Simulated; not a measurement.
**CH$_{6}$CuNO (SMILES C[O][Cu-][NH3+]): density, localisation and related maps**

The calculation's input:

```
crystal:
  periodic: [false, false, false]
  atoms:
    - {symbol: C, position_ang: [-0.373307, 1.759109, -1.358342]}
    - {symbol: O, position_ang: [0.665616, 1.064460, -0.764519]}
    - {symbol: Cu, position_ang: [0.438106, -0.351607, 0.295987]}
    - {symbol: N, position_ang: [0.338400, -1.883379, 1.451608]}
    - {symbol: H, position_ang: [-0.982294, 1.147140, -2.047943]}
    - {symbol: H, position_ang: [-1.077788, 2.211076, -0.637026]}
    - {symbol: H, position_ang: [0.030814, 2.590815, -1.958157]}
    - {symbol: H, position_ang: [0.094766, -1.619562, 2.401213]}
    - {symbol: H, position_ang: [-0.361141, -2.543964, 1.127835]}
    - {symbol: H, position_ang: [1.226827, -2.374079, 1.489355]}
basis:
  gaussian: {orbitals: def2-TZVPP}
hamiltonian: {xc: pbe0, dispersion: d4}
output: {orbitals: {seedname: orbitals}}
```

Run with:

```sh
dft run in.yaml --threads 2 --pin off --events-out ev --progress --plain --max-ram 32768MiB --backend cpu
```

Geometry: PBE0-D4/def2-TZVP.

The calculation used RKS PBE0-D4/def2-TZVPP.

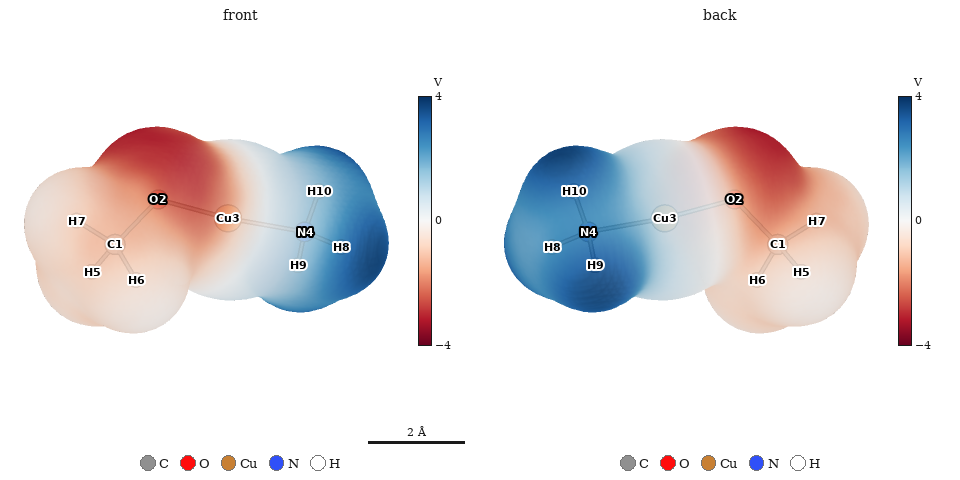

Figure 1. The molecular electrostatic potential painted on the density surface at 0.004 e/bohr³, seen from the front and from behind; red is negative and blue positive.

**Where is the surface potential most negative and most positive?**

The most negative region (about −3.1 V, or −71 kcal/mol for a unit charge) lies over O2, the most positive (about +3.7 V, or +85 kcal/mol for a unit charge) over H8, H9 and H10. O2 is a likely acceptor of a hydrogen bond.

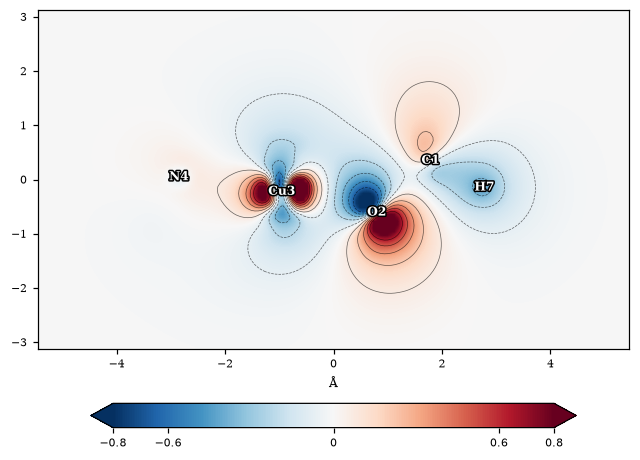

Figure 2. The HOMO−1 on the plane of atoms O2, C1 and H7 (values in Å⁻³ᐟ²; the overall sign is arbitrary).

**What is the character of this orbital?**

Its weight (Hirshfeld) is mainly on Cu3 (about 40 %), O2 (about 40 %) and C1 (about 10 %). Its energy is −5.50 eV.

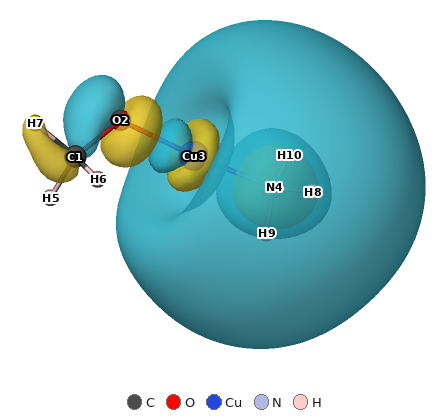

Figure 3. One frontier orbital at ±0.04 Å⁻³ᐟ² (yellow and cyan are the two phases), seen at a tilt.

**Which orbital is it: HOMO or LUMO?**

The LUMO, at −0.64 eV. It lies mainly on Cu3 (about 35 %), H8 (about 15 %), H9 (about 15 %), H10 (about 15 %) and N4 (about 15 %).

Cost: the PBE0-D4/def2-TZVPP single point behind this (10 atoms in its input) needed 9.5 s of wall time on 2 threads (processor not recorded). The program was a development build.
